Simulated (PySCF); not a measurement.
## Excited-state calculation, with input and output: CH3P

- system: CH3P (phosphethene), SMILES C=P
- method: TDA B97-D/def2-SVPD, vertical, gas phase, core orbitals frozen in the response (PySCF 2.14.0)

The geometry comes from this level: GFN2-xTB. It belongs to a series of runs on one base structure; here: B97-D/def2-SVPD; 12 states, TDA; grid level 4; guess sap.

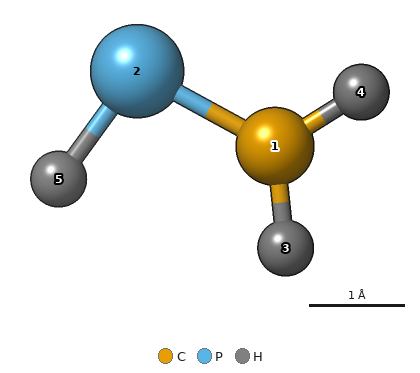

Figure 1. The input geometry (ball-and-stick view, seen on its broad side; atoms are numbered from 1 in the order of the input).

### Results in brief

- outcome: converged
- total energy: −381.060976 hartree
- HOMO: −6.70 eV
- LUMO: −2.57 eV
- dipole moment: 0.94 D
- mean polarisability: 39.46 a.u.
- lowest singlet excitation: 4.67 eV
- hardware: 1 CPU thread, shared host
- wall time: 2.7 s
- peak memory: 0.42 GiB

### Notes

Settings chosen away from the usual ones: B97-D/def2-SVPD; 12 states, TDA; grid level 4; guess sap.

### The input
```
{"job": {"kind": "uv", "xc": "B97-D", "basis": "def2-SVPD", "nstates": 12, "ntriplets": 2, "tda": true, "scf": {"guess": "sap"}, "grid": 4}, "charge": 0, "multiplicity": 1}
C     -0.543101     0.018382    -0.209437
P      0.890823    -0.774980     0.072759
H     -0.621976     0.997818    -0.649736
H     -1.475126    -0.454344     0.055766
H      1.758001     0.215976    -0.424983
```

The first line tells a small driver script what to run in PySCF; the rest is the geometry in Å.

Launch command:
```bash
OMP_NUM_THREADS=1 python <driver script> task.json out
```

### What the program printed
```
final grid: 104808 points
cycle   1  E = -375.8125815615  dE =  4.221e+00  |g| = 2.901e+00  |ddm| = 1.594e+01
cycle   2  E = -368.3176428596  dE =  7.495e+00  |g| = 4.811e+00  |ddm| = 1.887e+01
cycle   3  E = -379.9175400849  dE = -1.160e+01  |g| = 1.763e+00  |ddm| = 1.097e+01
cycle   4  E = -381.0058401040  dE = -1.088e+00  |g| = 3.650e-01  |ddm| = 3.184e+00
cycle   5  E = -381.0270384566  dE = -2.120e-02  |g| = 2.906e-01  |ddm| = 1.030e+00
cycle   6  E = -381.0601505123  dE = -3.311e-02  |g| = 4.717e-02  |ddm| = 5.390e-01
cycle   7  E = -381.0608783854  dE = -7.279e-04  |g| = 1.480e-02  |ddm| = 1.040e-01
cycle   8  E = -381.0609684427  dE = -9.006e-05  |g| = 4.265e-03  |ddm| = 2.690e-02
cycle   9  E = -381.0609750767  dE = -6.634e-06  |g| = 1.407e-03  |ddm| = 5.755e-03
cycle  10  E = -381.0609758526  dE = -7.759e-07  |g| = 1.739e-04  |ddm| = 1.693e-03
cycle  11  E = -381.0609758642  dE = -1.168e-08  |g| = 2.417e-05  |ddm| = 3.740e-04
cycle  12  E = -381.0609758645  dE = -2.244e-10  |g| = 2.099e-06  |ddm| = 4.629e-05
converged SCF energy = -381.0609758645

Static polarisability (au): isotropic 39.459, principal 30.661 36.671 51.046

Singlet excitations
state   eV       nm        f      main configurations
  1   4.6750    265.2   0.01327   H-1->L 0.97
  2   6.4183    193.2   0.21047   H->L 0.74, H-1->L+1 0.15
  3   6.6804    185.6   0.03172   H->L+1 0.95
  4   6.8988    179.7   0.00004   H-2->L 0.93
  5   7.1727    172.9   0.16355   H-1->L+1 0.72, H->L 0.11, H-1->L+3 0.08
  6   7.8549    157.8   0.01219   H->L+2 0.96
  7   7.9034    156.9   0.11897   H-1->L+2 0.90
  8   8.2797    149.7   0.10260   H->L+3 0.99
  9   8.6126    144.0   0.00062   H-3->L 0.99
 10   8.6764    142.9   0.19731   H-1->L+3 0.74
 11   9.0667    136.7   0.00081   H->L+4 0.97
 12   9.1986    134.8   0.01871   H-1->L+4 0.81, H->L+6 0.12

Triplet excitations (Tamm-Dancoff, eV): 3.0758 3.6620
```

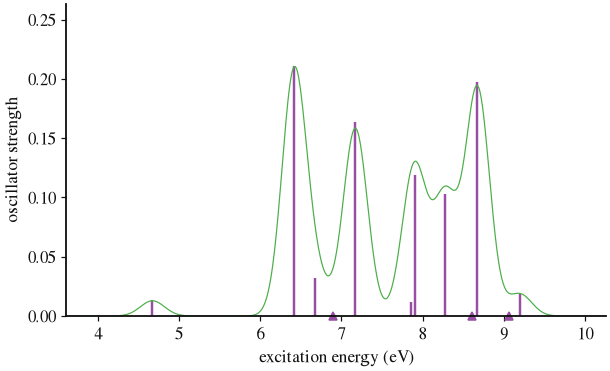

Figure 2. Computed excitations as sticks (degenerate states added up, dark ones marked on the axis), with a Gaussian envelope of 0.35 eV full width at half maximum, scaled to the tallest. Of the 12 states the lowest lies at 4.67 eV (f = 0.013); the strongest line is at 6.42 eV, or 193 nm (f = 0.210).

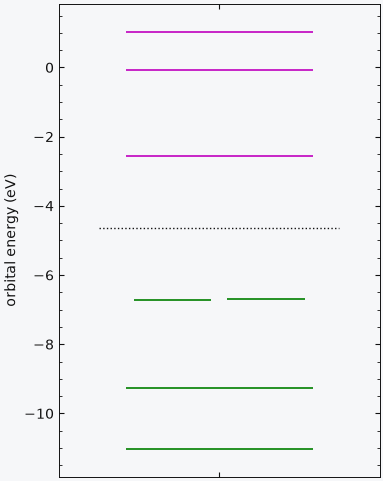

Figure 3. Orbital energies near the frontier; the dotted line parts filled from empty levels, and levels within 0.02 eV of each other stand side by side. Highest filled −6.70 eV, lowest empty −2.57 eV, 4.13 eV apart.

Hardware: one thread of Arm Neoverse V2. The machine was shared with other jobs.
